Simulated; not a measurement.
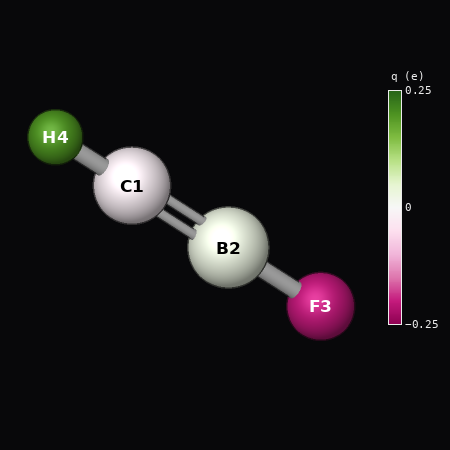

Atoms are coloured by their Mulliken charges. The species is neutral and a spin doublet. The geometry was computed by an optimisation with PBE0-D4/def2-TZVP. No frequency run is at hand to confirm it as a minimum. Level of theory: UKS PBE0-D4/def2-TZVP.

List the Mulliken charges.

```
atom  value (e)
  C1      −0.02
  B2       0.02
  F3      −0.20
  H4       0.20
```

Mulliken values depend strongly on the basis set and can even reverse the polarity of a bond.

Time and hardware: the PBE0-D4/def2-TZVP relaxation behind this (4 atoms in its input) took 61 s of wall time on 2 threads of Intel Xeon Platinum 8488C. The host was shared, so the time is rough. The program was a development build.
